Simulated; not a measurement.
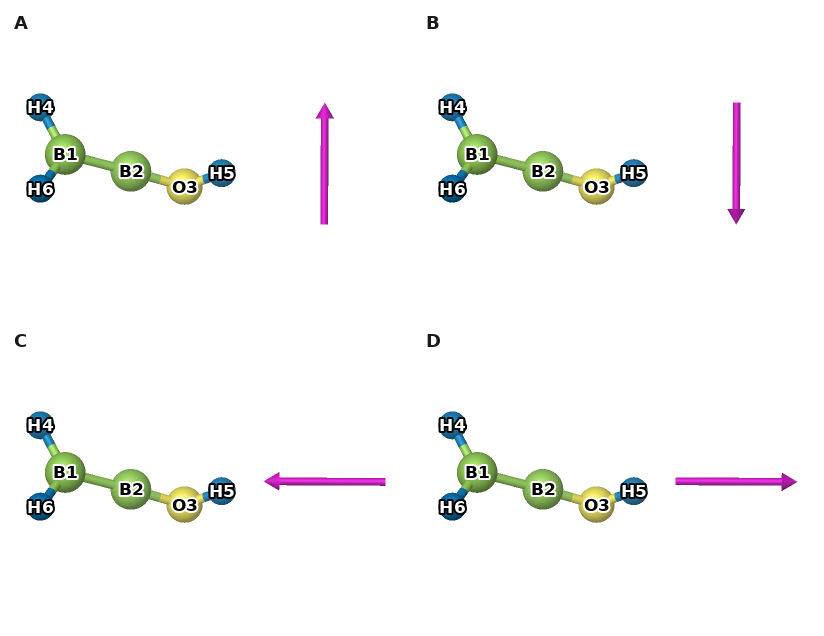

The same molecule four times, each with an arrow. Charge 0, doublet. Computed geometry: PBE0-D4/def2-TZVP optimisation. No frequency run is at hand to confirm it as a minimum. Level of theory: UKS PBE0-D4/def2-TZVP.

### Which arrow points along the dipole moment, from the negative to the positive end?

D. The dipole moment is 3.46 D; it points from the side of H4, H6 to the side of H5 (the outermost atoms at the two ends).

The PBE0-D4/def2-TZVP run behind this (6 atoms in its input) took 9 s on 2 threads of Intel Xeon 6975P-C. The host was shared, and the program was a development build.
